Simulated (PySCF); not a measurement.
# C$_{5}$H$_{12}$AlClO$_{2}$: what the fields show

```xyz
21

C     0.1863   -1.8198   -0.5654
C     0.0040   -0.7335    0.1685
C    -1.3710   -0.1746    0.4620
O    -2.3291   -0.5160   -0.4985
C    -2.2236    0.2207   -1.6962
O     1.0078    0.0257    0.7362
C     2.3351   -0.3074    0.3665
Al    0.8783    1.6164    1.9324
Cl    0.7926    3.1517    0.5735
H    -0.6799   -2.3258   -0.9511
H     1.1419   -2.2467   -0.8030
H    -1.2809    0.9205    0.5643
H    -1.7322   -0.5813    1.4125
H    -2.3079    1.2960   -1.5031
H    -3.0498   -0.1018   -2.3264
H    -1.2755    0.0264   -2.2090
H     2.9770    0.4467    0.8242
H     2.6070   -1.2945    0.7465
H     2.4477   -0.2770   -0.7194
H     2.2405    1.4110    2.6548
H    -0.3770    1.2800    2.7711
```

Geometry: GFN2-xTB.

Method: PBE0/pcSseg-1, SCF density, gas phase, non-relativistic (PySCF 2.14.0).

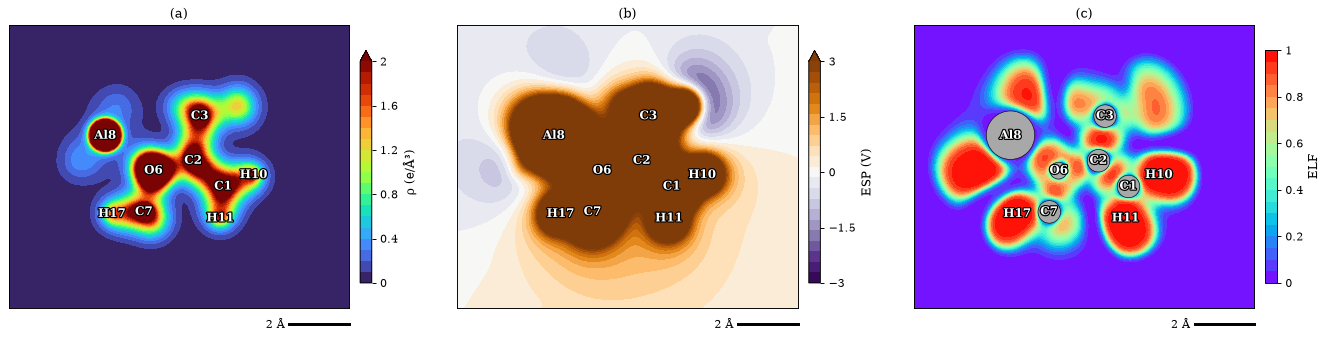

Figure 1. (a) electron density; (b) molecular electrostatic potential; (c) ELF on the plane of atoms C2, O6 and Al8. Grey discs cover the atomic cores in the ELF map.

### Read the bonding off the picture.

- The section cuts through C, O, Al and H sites.
- C–C (1.32 Å): ρ is about 2.3 e/Å³ halfway; the ELF peaks at about 0.90 between the atoms (a short, multiple covalent bond).
- C–O (1.38 Å): ρ at the midpoint is about 2.2 e/Å³, with its minimum of 1.8 e/Å³ about 0.5 Å from C; the ELF peaks at about 0.90 between the atoms (a shared but strongly polarised pair).
- Al–O (1.99 Å): the density is about 0.4 e/Å³ at the midpoint; the ELF peaks at about 0.90 in the valence shell of O, 0.6 Å from its nucleus, and is about 0.45 at the midpoint.
- C–H (1.07 Å): ρ at the midpoint is about 2 e/Å³; the ELF climbs to about 1 towards the hydrogen, as it does in any bond to H: a covalent bond by its length.
- C–C (1.51 Å): ρ is about 1.7 e/Å³ halfway; the ELF peaks at about 0.95 between the atoms (a shared electron pair).
- The ELF also peaks beside O4, away from the bonds: lone-pair regions.
- In this plane, outside the dense part of the molecule, the potential is most negative (−1.7 V) near O4, which lies off the plane.

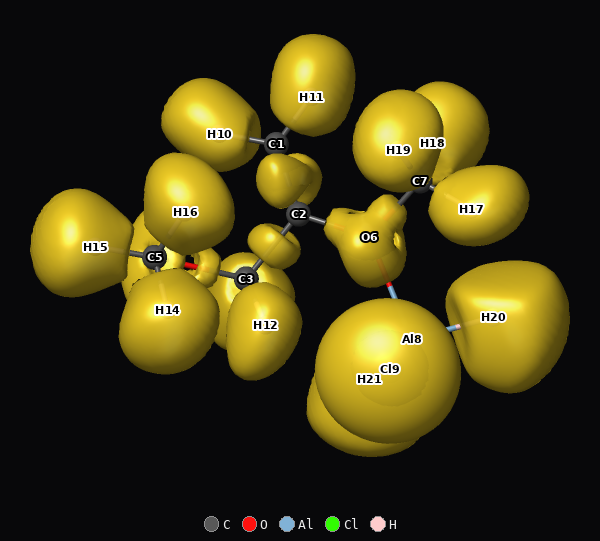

Figure 2. Isosurface of the electron localisation function at 0.75 (yellow), seen across its widest extent. Only the valence region is drawn (cores and ρ < 0.01 e/Å³ removed).

### Describe the localisation domains.

The surface consists of two regions between bonded C–C atoms (shared pairs), twelve regions around hydrogen nuclei, one region on Cl in which the atom's valence shell and bonds are merged and two regions on O in which the atom's valence shell and bonds are merged.

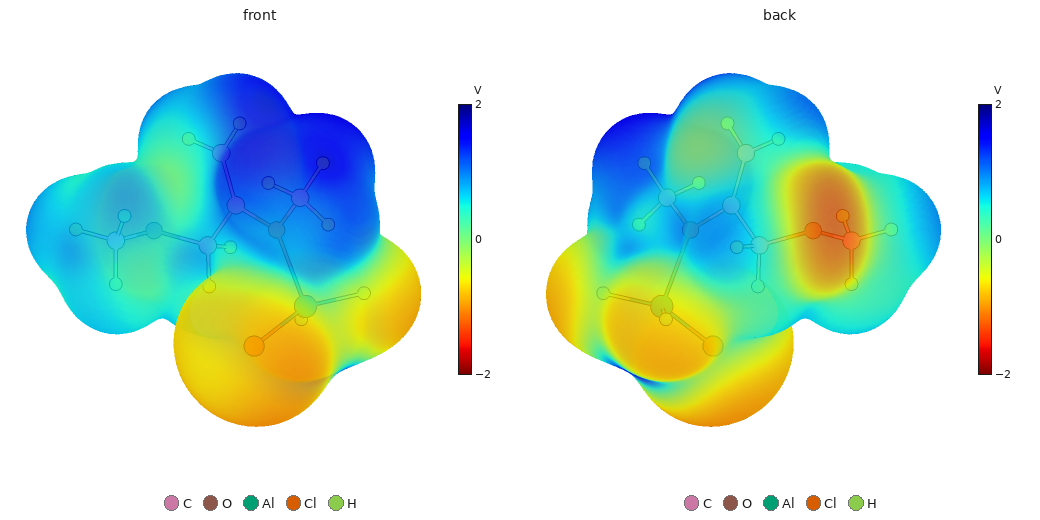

Figure 3. The electrostatic potential painted on the density surface at 0.002 e/bohr³, seen from the front and from behind; the colour scale runs from red (negative) to blue (positive).

### Where is the surface potential most negative and most positive?

The most negative region (about −1.2 V) lies over O4, the most positive (about +1.6 V) over C7 and H11. O4 is a likely acceptor of a hydrogen bond.

Timing: the PBE0/pcSseg-1 NMR shielding run behind this (21 atoms in its input) took 2.2 min of wall time on one thread of AMD EPYC, with a peak memory of 1 GiB. The host was shared, so the time is rough.
